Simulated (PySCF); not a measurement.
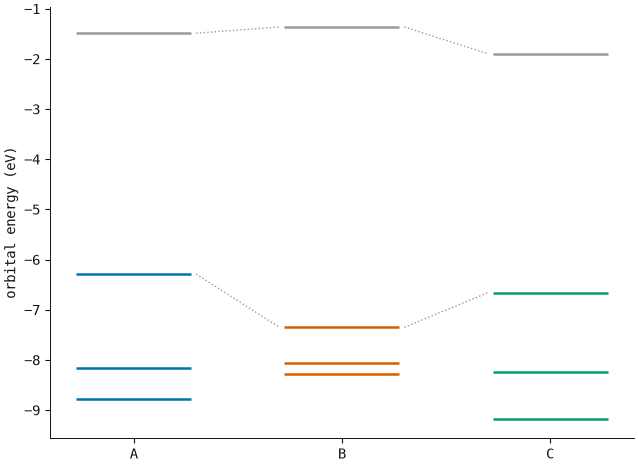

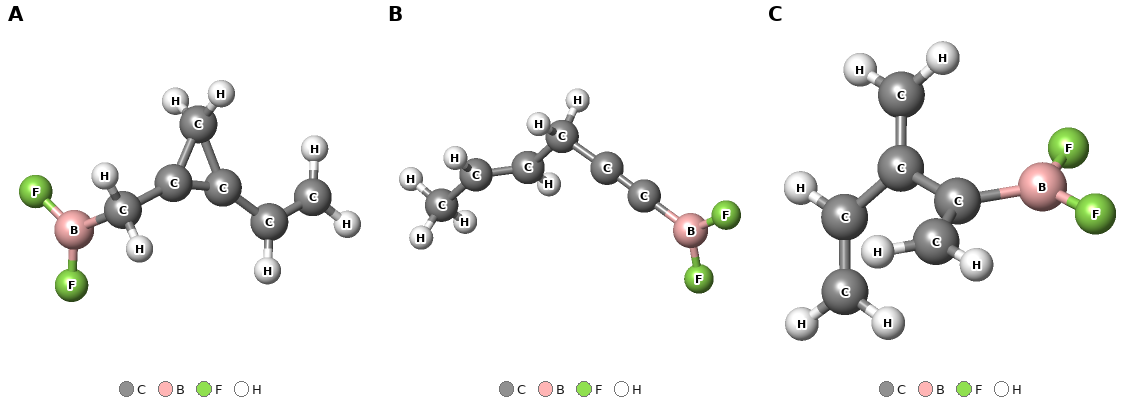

Related molecules: A is C₆H₇BF₂, SMILES C=CC1=C(CB(F)F)C1; B is C₆H₇BF₂, SMILES C/C=C/CC#CB(F)F; C is C₆H₇BF₂, SMILES C=CC(=C)C(=C)B(F)F. Frontier orbital energies, B3LYP/def2-SVPD in PySCF, at a GFN2-xTB geometry (no frequency check); drawn are at most three filled levels and, in grey, the LUMO with any level within 0.03 eV of it; dotted lines join the HOMOs and the LUMOs.

What does the change do to the frontier levels?

From A to B the HOMO falls by 1.06 eV and the LUMO rises by 0.12 eV, so the separation goes from 4.80 to 5.99 eV. From A to C the HOMO falls by 0.37 eV and the LUMO falls by 0.41 eV, so the separation goes from 4.80 to 4.77 eV.

Limits of at least one run: one conformer of a flexible molecule; the tight-binding geometry is rougher than a DFT one and adds to the error.

Run times: 3 timed runs behind this (TDDFT B3LYP/def2-SVPD; inputs of 16 atoms) needed 91 s to 1.8 min of wall time each, on one thread of Arm Neoverse N1. The hosts were shared with other jobs, which can slow a run.
